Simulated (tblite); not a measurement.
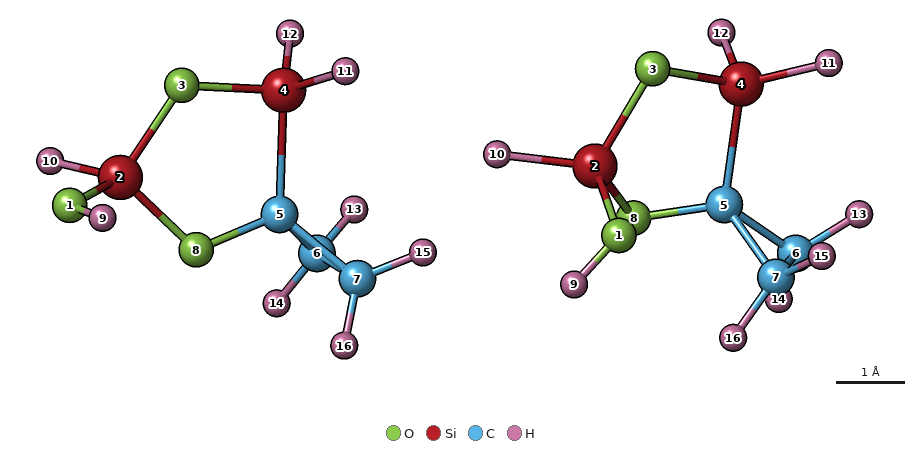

Two geometries of C₃H₈O₃Si₂, drawn at one scale. One is the start of a relaxation, the other its converged end. A ball-and-stick model, seen at a tilt.

Theory: GFN2-xTB geometry optimisation, gas phase in tblite 0.8.0. 

Q: Which geometry has the lower energy?

A: The left one is the relaxed one. Over 102 geometry steps the energy falls by 135.8 kJ/mol. The atom that moves furthest after the best rigid fit is O1 (1.40 Å). By element the largest moves are O 1.40 Å, H 1.26 Å, C 0.70 Å, Si 0.38 Å. Among the contacts that change: O1–Si2 1.714 → 1.608 Å, O3–Si4 1.724 → 1.624 Å, Si4–C5 1.854 → 1.900 Å, C5–O8 1.368 → 1.412 Å. Among the angles between lasting bonds that change: Si2–O8–C5 101.0° → 116.7°, Si2–O3–Si4 101.7° → 116.4°, C6–C5–O8 126.2° → 116.0°. Groups turn about O1–Si2 by about 140°, C5–O8 by about 65°, Si2–O8 by about 60°.
